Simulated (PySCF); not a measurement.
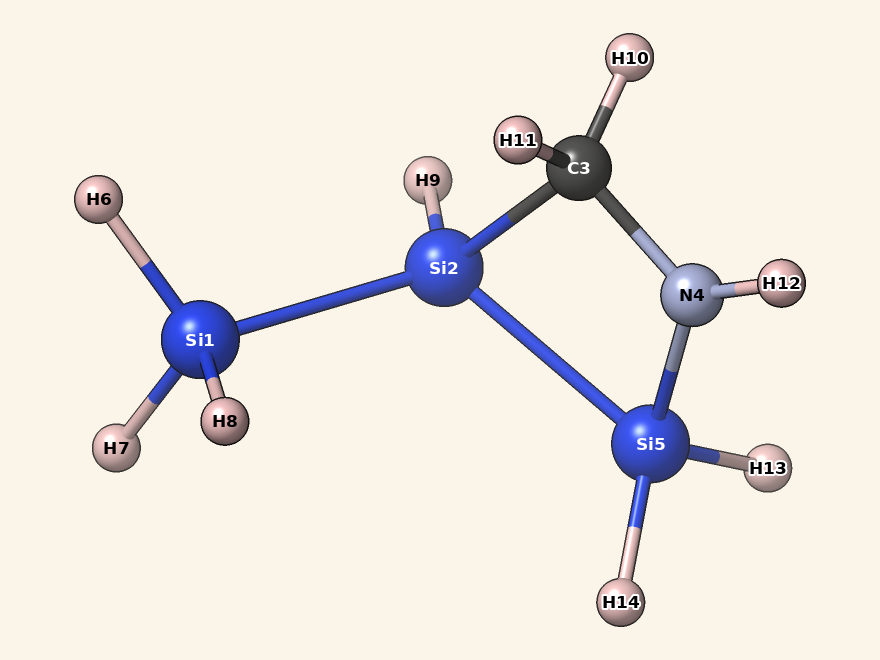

Atoms fade into the background with distance from the viewer. The geometry was computed by an optimisation with PBE0-D3(BJ)/def2-SVP. No frequency run is at hand to confirm it as a minimum.

Which atoms or bonds are stereogenic?

Answer. Centres: Si2.

What are the Cahn–Ingold–Prelog descriptors?

Answer. Si2: R (priorities Si5 > Si1 > C3 > H9).

A run of the PBE0-D3(BJ)/def2-SVP geometry optimisation behind this (14 atoms in its input) took 93 s of wall time on one thread of Arm Neoverse V1, with a peak memory of 0.5 GiB. The host was shared with other jobs.
